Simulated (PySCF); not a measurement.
**C4H12FSi2 (SMILES [CH2][C@](C)(CF)[SiH2][SiH3]) (doublet): density, localisation and related maps**

Input

```
{"job": {"kind": "epr", "basis": "pcH-1"}, "charge": 0, "multiplicity": 2}
C     -0.349116    -0.829356    -1.395171
C     -0.768362    -0.076962    -0.226187
C     -2.105436    -0.538614     0.341842
C     -0.823595     1.423496    -0.479206
F      0.406427     1.920740    -0.847861
Si     0.666743    -0.452541     1.067044
Si     2.753940     0.111919     0.265863
H      0.286364    -0.381504    -2.133547
H     -0.634400    -1.855334    -1.516474
H     -2.913395    -0.306060    -0.352464
H     -2.093492    -1.613043     0.501032
H     -2.317743    -0.052507     1.291861
H     -1.513868     1.668080    -1.295748
H     -1.118278     1.965643     0.425628
H      0.272126     0.238768     2.314381
H      0.457372    -1.877556     1.362716
H      3.753166    -0.713394     0.956996
H      3.106281     1.505041     0.538508
H      2.925464    -0.127565    -1.167452
```

Command:

```sh
OMP_NUM_THREADS=1 python probes_run.py task.json out
```

Geometry: GFN2-xTB.

Method: PySCF, UKS B3LYP, pcH-1 on C F H Si, non-relativistic, mean-field spin-orbit, GIAO.

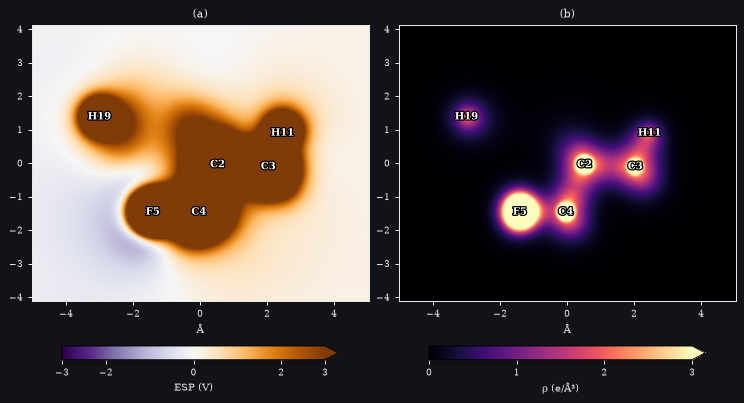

Figure 1. (a) electrostatic potential; (b) electron density on the plane of atoms C2, C4 and F5.

Describe what can be read from this map.

Answer.
- Atoms in the plane: C, F and H.
- C–F (1.38 Å): ρ is about 2.1 e/Å³ halfway, with its minimum of 1.6 e/Å³ about 0.5 Å from C.
- C–H (1.09 Å): ρ at the midpoint is about 2 e/Å³.
- C–C (1.52 Å): ρ is about 1.7 e/Å³ halfway.
- In this plane, outside the dense part of the molecule, the potential is most negative (−1.1 V) near F5.

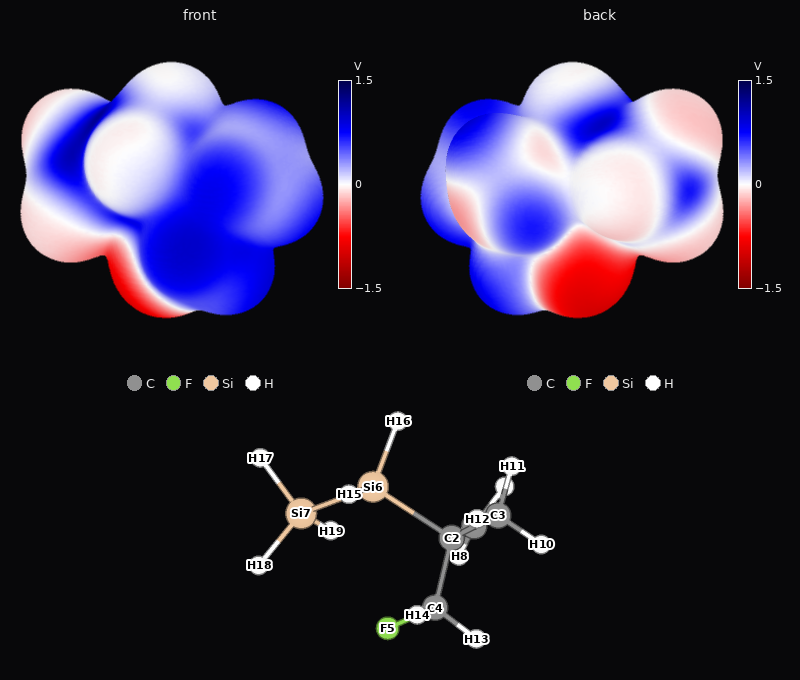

Figure 2. The electrostatic potential painted on the density surface at 0.002 e/bohr³, seen from the front and from behind; the colour scale runs from red (negative) to blue (positive). The bare structure is drawn below in the same view.

Which sites attract a positive test charge, and which a negative one?

Answer. A positive charge is drawn to the negative regions and a negative charge to the positive ones. The most negative region (about −0.9 V) lies over F5, the most positive (about +1.1 V) over Si6 and Si7.

Cost: the PySCF run behind this (19 atoms in its input) took 1.8 min of wall time on one thread of Arm Neoverse V1, with a peak memory of 1 GiB. The host was shared with other jobs.
